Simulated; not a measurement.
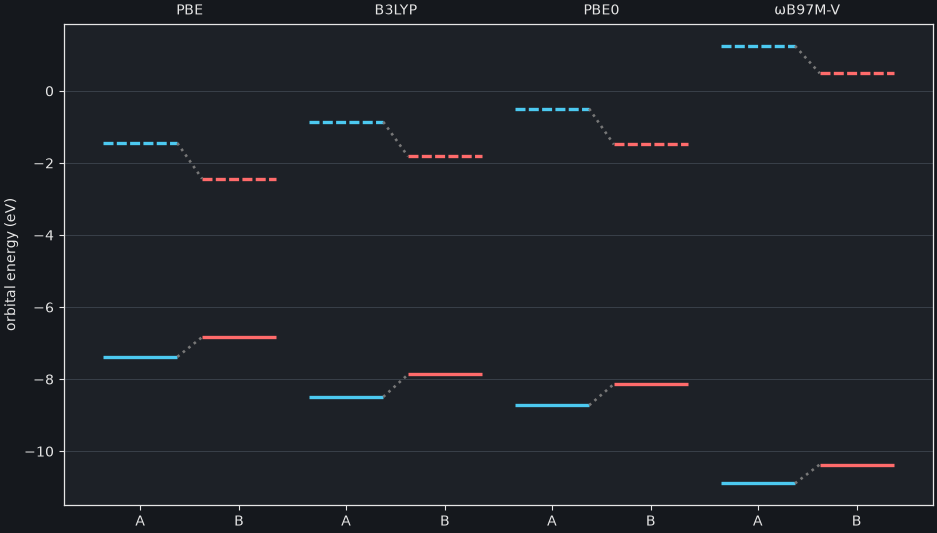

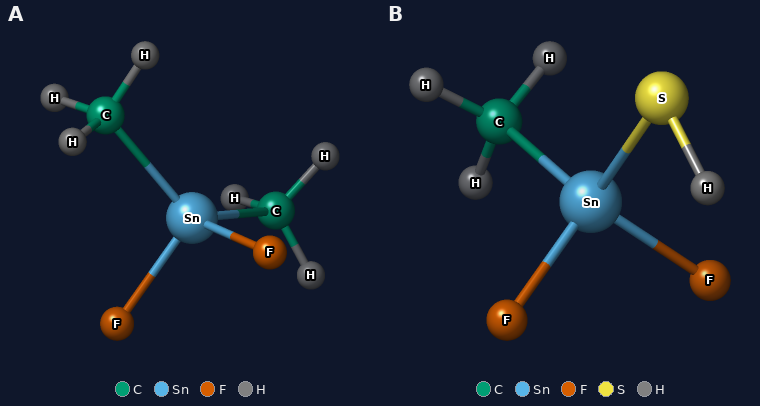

One change: A, C₂H₆F₂Sn (SMILES [CH3][Sn]([CH3])([F])[F]), becomes B, CH₄F₂SSn (SMILES [CH3][Sn]([F])([F])[SH]). CH₃ on Sn is replaced by SH. HOMO (solid) and LUMO (dashed) computed in def2-TZVPP at PBE0-D4/def2-TZVP geometries, both minima by their frequencies, gas phase. Empty levels above zero depend strongly on the basis.

Q: What does the change do to HOMO and LUMO?

A: PBE: the HOMO rises by 0.55 eV, the LUMO falls by 0.99 eV, and the separation goes from 5.93 to 4.40 eV. B3LYP: the HOMO rises by 0.62 eV, the LUMO falls by 0.96 eV, and the separation goes from 7.63 to 6.05 eV. PBE0: the HOMO rises by 0.59 eV, the LUMO falls by 0.99 eV, and the separation goes from 8.23 to 6.65 eV. ωB97M-V: the HOMO rises by 0.52 eV, the LUMO falls by 0.76 eV, and the separation goes from 12.14 to 10.86 eV.

Q: Do the functionals agree on the effect?

A: They agree on the direction for both levels; the HOMO shift lies between 0.52 and 0.62 eV and the LUMO shift between −0.99 and −0.76 eV, while the separations themselves differ by up to 6.5 eV between functionals.

Known limits of this run: core potentials past krypton; spin-orbit coupling is left out, and with Sn it can shift these values.
